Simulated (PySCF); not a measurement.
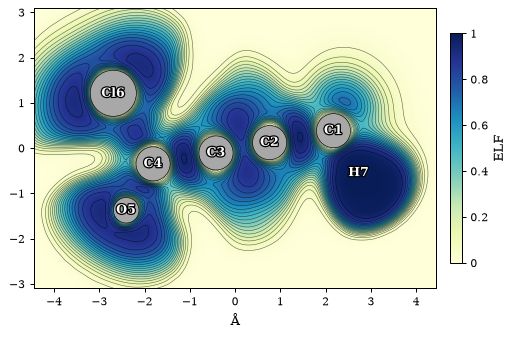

Figure 1: C₄H₃ClO (SMILES CC#CC(=O)Cl). ELF on the plane of atoms C3, C4 and Cl6. Grey discs cover the atomic cores.

Geometry: GFN2-xTB.

Method: PySCF 2.14.0, PBE0/pcSseg-1, SCF density, gas phase, non-relativistic.

```yaml
atoms:
  - { symbol: C, position_ang: [-1.2924, -0.3161, 1.3041] }
  - { symbol: C, position_ang: [-0.2846, 0.0029, 0.3329] }
  - { symbol: C, position_ang: [0.5639, 0.2781, -0.4787] }
  - { symbol: C, position_ang: [1.5564, 0.5734, -1.4375] }
  - { symbol: O, position_ang: [2.0317, 1.6157, -1.7424] }
  - { symbol: Cl, position_ang: [2.0878, -0.9366, -2.2368] }
  - { symbol: H, position_ang: [-1.6969, 0.5955, 1.7423] }
  - { symbol: H, position_ang: [-2.0964, -0.8758, 0.8271] }
  - { symbol: H, position_ang: [-0.8561, -0.9311, 2.0910] }
```

Question: Interpret the plot.

Answer: The plane passes through C, O, Cl and H nuclei.
C–O (1.19 Å): the ELF peaks at about 0.85 between the atoms: a multiple bond.
C–C (1.21 Å): the ELF peaks at about 0.85 between the atoms: a short, multiple covalent bond.
C–Cl (1.79 Å): the ELF peaks at about 0.85 between the atoms, as expected for a shared electron pair.
C–H (1.09 Å): the ELF climbs to about 1 towards the hydrogen, as it does in any bond to H (a covalent bond by its length).
The ELF also peaks beside O5 and Cl6, away from the bonds: lone-pair regions.

Time and hardware: the PBE0/pcSseg-1 NMR shielding run behind this (9 atoms in its input) needed 12 s (wall time) on one thread of Arm Neoverse V1, with a peak memory of 0.57 GiB. The host was shared, so the time is rough.
